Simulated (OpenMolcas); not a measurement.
# triplet H3O+, step by step

Wanted: the energy (UHF/STO-3G), then a single-point energy (CASSCF(2,2)/STO-3G), then a single-point energy (CASPT2(2,2)/STO-3G), then the energy (SC-NEVPT2(2,2)/STO-3G), then a single-point energy (MRCI(2,2)/STO-3G) of triplet H3O+. 

The calculation is run with OpenMolcas 26.06.

## (1) The structure to begin with

The species is H3O+ (4 atoms), meant as a triplet with charge +1. As SMILES of the parent species, `[OH3+]`. The coordinates come from a PBE0-D4/def2-TZVP relaxation. That shape belongs to the parent species and isn't relaxed for this state.

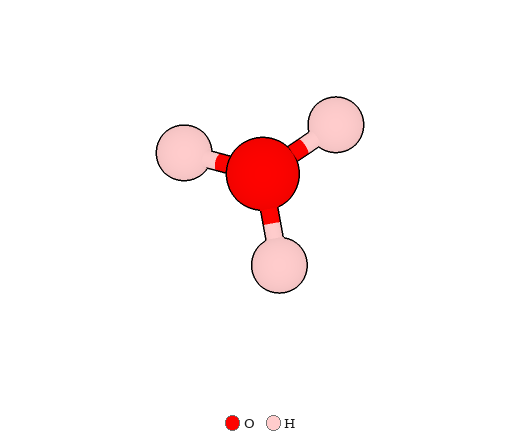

The structure, seen from a chosen angle (oxygen red, hydrogen pink).

## (2) The energy at UHF/STO-3G (run 1)

File input.xyz:

```xyz
4

O      0.181970    -0.056700    -0.052760
H      0.219060     0.918440     0.015140
H     -0.408890    -0.368290    -0.767380
H      0.007860    -0.493450     0.805020
```

File step1.inp:

```
&gateway
baslib = $CurrDir
coord = input.xyz
basis = STO-3G
group = NoSym
&seward
&scf
uhf
charge = 1
spin = 3
scramble = 0.25
prorbitals = 1 1
```

The basis set STO-3G is read from a file made from the Basis Set Exchange's data (not shown).

Started as:

```sh
$ export MOLCAS_MEM=1860
$ pymolcas step1.inp > step1.log
```

Log:

```text
--- Start Module: gateway ---
[...]
--- Stop Module: gateway /rc=_RC_ALL_IS_WELL_ ---
--- Start Module: seward ---
[...]
      Basis functions            8
--- Stop Module: seward /rc=_RC_ALL_IS_WELL_ ---
--- Start Module: scf ---
[...]
       Convergence after  17 Iterations
[...]
::    Total SCF energy                                -74.8609254387
[...]
      Total spin, S                                     1.0010069317
[...]
      Total electronic charge=   10.000000
      Total            charge=    1.000000
[...]
      Dipole Moment (debye):
      Origin of the operator (angstrom)=    0.1434   -0.0447   -0.0416
                   X= -4.8898E-01               Y=  1.5176E-01               Z=  1.4244E-01           Total=  5.3144E-01
      Center of Charge (angstrom)
[...]
--- Stop Module: scf /rc=_RC_ALL_IS_WELL_ ---
[...]
```

It took 1.8 s on 1 thread of Arm Neoverse V1, shared host; peak memory 0.37 GiB.

## (3) A single-point energy at CASSCF(2,2)/STO-3G (run 2)

input.xyz is that of step 2.

File step2.inp:

```
* H3O CASSCF

&gateway
 baslib=$CurrDir
 coord=input.xyz
 basis=STO-3G
 group=NoSym

&seward

&rasscf
 fileorb=$CurrDir/step1.UnaOrb
 spin=3
 nactel=2 0 0
 inactive=4
 ras2=2
 orblisting=Nothing
 orbappear=Compact
```

The basis set STO-3G is read from a file made from the Basis Set Exchange's data (not shown).

Started as:

```sh
$ export MOLCAS_MEM=1860
$ pymolcas step2.inp > step2.log
```

Log:

```text
--- Start Module: gateway ---
[...]
--- Stop Module: gateway /rc=_RC_ALL_IS_WELL_ ---
--- Start Module: seward ---
[...]
      Basis functions            8
--- Stop Module: seward /rc=_RC_ALL_IS_WELL_ ---
--- Start Module: rasscf ---
[...]
      Number of active orbitals                  2
[...]
      Spin quantum number                      1.0
[...]
      Active orbitals                            2
[...]
      Number of CSFs                             1
[...]
      Number of root(s) required                 1
[...]
      Convergence after  6 iterations
[...]
      printout of CI-coefficients larger than  0.05 for root  1
      energy=     -74.860029
      conf/sym  11     Coeff  Weight
             1  uu   1.00000 1.00000
      Natural orbitals and occupation numbers for root  1
      sym 1:   1.000000   1.000000
      ************************************************************************************************************************
      *                                                    Final results                                                     *
[...]
::    RASSCF root number  1 Total energy:    -74.86002865
[...]
      Total electronic charge=   10.000000
      Total            charge=    1.000000
[...]
      Dipole Moment (debye):
      Origin of the operator (angstrom)=    0.1434   -0.0447   -0.0416
                   X= -4.8622E-01               Y=  1.5094E-01               Z=  1.4159E-01           Total=  5.2843E-01
      Center of Charge (angstrom)
[...]
--- Stop Module: rasscf /rc=_RC_ALL_IS_WELL_ ---
[...]
```

Run time: 1.7 s. Hardware: 1 thread of Arm Neoverse V1, shared host; peak memory 0.37 GiB.

## (4) The energy at CASPT2(2,2)/STO-3G (run 3)

input.xyz is that of step 3.

File step3.input:

```
&GATEWAY
  BASLIB=$CurrDir
  COORD=input.xyz
  BASIS=STO-3G
  GROUP=NoSym

&SEWARD

&RASSCF
  FILEORB=$CurrDir/step2.RasOrb
  SPIN=3
  NACTEL=2 0 0
  INACTIVE=4
  RAS2=2
  ORBLISTING=Nothing
  ORBAPPEAR=Compact

&CASPT2
  IMAGINARY=0.1
  FROZEN=1
```

The basis set STO-3G is read from a file made from the Basis Set Exchange's data (not shown).

Started as:

```sh
$ export MOLCAS_MEM=1860
$ pymolcas step3.input > step3.log
```

Log:

```text
--- Start Module: gateway ---
[...]
--- Stop Module: gateway /rc=_RC_ALL_IS_WELL_ ---
[...]
      Basis functions            8
[...]
--- Start Module: rasscf ---
[...]
      Number of active orbitals                  2
[...]
      Spin quantum number                      1.0
[...]
      Active orbitals                            2
[...]
      Number of CSFs                             1
[...]
      Number of root(s) required                 1
[...]
      Convergence after  4 iterations
[...]
      printout of CI-coefficients larger than  0.05 for root  1
      energy=     -74.860029
      conf/sym  11     Coeff  Weight
             1  uu   1.00000 1.00000
      Natural orbitals and occupation numbers for root  1
      sym 1:   1.000000   1.000000
      ************************************************************************************************************************
      *                                                    Final results                                                     *
[...]
::    RASSCF root number  1 Total energy:    -74.86002865
[...]
      Total electronic charge=   10.000000
      Total            charge=    1.000000
[...]
      Dipole Moment (debye):
      Origin of the operator (angstrom)=    0.1434   -0.0447   -0.0416
                   X= -4.8622E-01               Y=  1.5095E-01               Z=  1.4159E-01           Total=  5.2843E-01
      Center of Charge (angstrom)
[...]
--- Stop Module: rasscf /rc=_RC_ALL_IS_WELL_ ---
--- Start Module: caspt2 ---
[...]
 ###    WARNING: User changed nr of frozen orbitals.                         ###
 ###############################################################################
[...]
      E2 (Variational):          -0.0369110024
      Total energy:             -74.8969396505
[...]
      Reference weight:           0.98564
[...]
::    CASPT2 Root  1     Total energy:    -74.89693965
[...]
--- Stop Module: caspt2 /rc=_RC_ALL_IS_WELL_ ---
[...]
```

Wall time 1.8 s (1 thread of Arm Neoverse V1, shared host); peak memory 0.37 GiB.

## (5) The energy at SC-NEVPT2(2,2)/STO-3G (run 4)

input.xyz is that of step 4.

File step4.input:

```
&GATEWAY
 BasLib
 $CurrDir
 Coord
 input.xyz
 Basis
 STO-3G
 Group
 NoSym

&SEWARD

&RASSCF
 FileOrb
 $CurrDir/step2.RasOrb
 Spin
 3
 Nactel
 2 0 0
 Inactive
 4
 Ras2
 2
 OrbListing
 Nothing
 OrbAppear
 Compact

&CASPT2
 SC-NEVPT2
 Frozen
 1
```

The basis set STO-3G is read from a file made from the Basis Set Exchange's data (not shown).

Started as:

```sh
$ export MOLCAS_MEM=1860
$ pymolcas step4.input > step4.log
```

Log:

```text
--- Start Module: gateway ---

                                              &GATEWAY

                       available to each process: 1.9 GB of memory, 1 thread

 Basis Set     1 Label: O.STO-3G
 Basis set is read from library:.
 basistype.tbl is not found

 Basis Set     2 Label: H.STO-3G
 Basis set is read from library:.
 basistype.tbl is not found

++    Symmetry information:
      ---------------------

                    Character Table for C1

                             E
                    a        1  x, y, xy, Rz, z, xz, Ry, yz, Rx, I
--

++    Basis set information:
      ----------------------

      Basis set label: O.STO-3G.........

[... 183 lines left out ...]
                                         RASSCF iterations: Energy and convergence statistics
[... 19 lines left out ...]
      printout of CI-coefficients larger than  0.05 for root  1
[... 4 lines left out ...]
      Natural orbitals and occupation numbers for root  1
[... 10 lines left out ...]
      RASSCF energy for state  1                    -74.86002865
[... 13 lines left out ...]
      Von Neumann Entropy (Root   1) =  1.00000
[... 59 lines left out ...]
      Spin density orbitals for root   1 are written to the SPDORB.1 file
[... 74 lines left out ...]
 Compute H0 matrices for state    1
[... 4 lines left out ...]
********************************************************************************
  NEVPT2 EQUATION SOLUTION
--------------------------------------------------------------------------------
 ###############################################################################
 ###    Location: AixRd                                                      ###
 ###    File: LUCIEX                                                         ###
 ###    Premature abort while reading buffer from disk                       ###
 ###    End of file reached                                                  ###
 ###############################################################################

--- Stop Module: caspt2 /rc=-6 ---

.########################.
.# Non-zero return code #.
.########################.

    Timing: Wall=1.50 User=1.13 System=0.36
```

Wall time 1.8 s (1 thread of Arm Neoverse V1, shared host); peak memory 0.37 GiB.

The program stopped with an error.

## (6) A single-point energy at MRCI(2,2)/STO-3G (run 5)

input.xyz is that of step 5.

File step5.inp:

```
* H3O MRCI
&gateway
baslib = $CurrDir
coord = input.xyz
basis = STO-3G
group = NoSym
&seward
&rasscf
fileorb = $CurrDir/step2.RasOrb
spin = 3
nactel = 2 0 0
inactive = 4
ras2 = 2
orblisting = Nothing
orbappear = Compact
&motra
lumorb
frozen = 1
&guga
electrons = 8
spin = 3
inactive = 3
active = 2
ciall = 1
&mrci
sdci
```

The basis set STO-3G is read from a file made from the Basis Set Exchange's data (not shown).

Started as:

```sh
$ export MOLCAS_MEM=1860
$ pymolcas step5.inp > step5.log
```

Log:

```text
--- Start Module: gateway ---
[...]
--- Stop Module: gateway /rc=_RC_ALL_IS_WELL_ ---
[...]
      Basis functions            8
[...]
      Number of active orbitals                  2
[...]
      Spin quantum number                      1.0
[...]
      Active orbitals                            2
[...]
      Number of CSFs                             1
[...]
      Number of root(s) required                 1
[...]
      Convergence after  4 iterations
[...]
      printout of CI-coefficients larger than  0.05 for root  1
      energy=     -74.860029
      conf/sym  11     Coeff  Weight
             1  uu   1.00000 1.00000
      Natural orbitals and occupation numbers for root  1
      sym 1:   1.000000   1.000000
      ************************************************************************************************************************
      *                                                    Final results                                                     *
[...]
::    RASSCF root number  1 Total energy:    -74.86002865
[...]
      Dipole Moment (debye):
      Origin of the operator (angstrom)=    0.1434   -0.0447   -0.0416
                   X= -4.8622E-01               Y=  1.5095E-01               Z=  1.4159E-01           Total=  5.2843E-01
      Center of Charge (angstrom)
[...]
      *** WARNING: Default frozen orbitals is overwritten by user input.
      *** Default values:   1
[...]
--- Start Module: guga ---
[...]
--- Stop Module: guga /rc=_RC_ALL_IS_WELL_ ---
--- Start Module: mrci ---
[...]
       (But an ACPF correction will be computed)
       USE THE DEFAULT ACPF G-VALUE GFAC=  0.25000000000000000
[...]
                      CI ENERGY:   -74.91294301
[...]
                ACPF CORRECTION:    -0.00141402
[...]
      Total electronic charge=   10.000000
      Total            charge=    1.000000
[...]
     ACPF CORRECTION:     -0.00141402
[...]
  CI State   1     Total energy:    -74.91294301     QDav:     -0.00190230     QACPF:     -0.00141402
[...]
--- Stop Module: mrci /rc=_RC_ALL_IS_WELL_ ---
[...]
```

It took 1.9 s on 1 thread of Arm Neoverse V1, shared host; peak memory 0.37 GiB.

## (7) Outcome

```
                                             quantity                value
                      run 1, UHF/STO-3G: total energy         -74.86093 Eh
run 1, UHF/STO-3G: HOMO energy (highest over α and β)             -9.99 eV
 run 1, UHF/STO-3G: LUMO energy (lowest over α and β)             -8.37 eV
                              run 1, UHF/STO-3G: ⟨S²⟩                2.003
              run 2, CASSCF(2,2)/STO-3G: total energy         -74.86003 Eh
              run 3, CASPT2(2,2)/STO-3G: total energy         -74.89694 Eh
                run 5, MRCI(2,2)/STO-3G: total energy         -74.91294 Eh
                         run 4, SC-NEVPT2(2,2)/STO-3G  no result (crashed)
```

**Reading.** 1 of the 5 runs did not end normally.
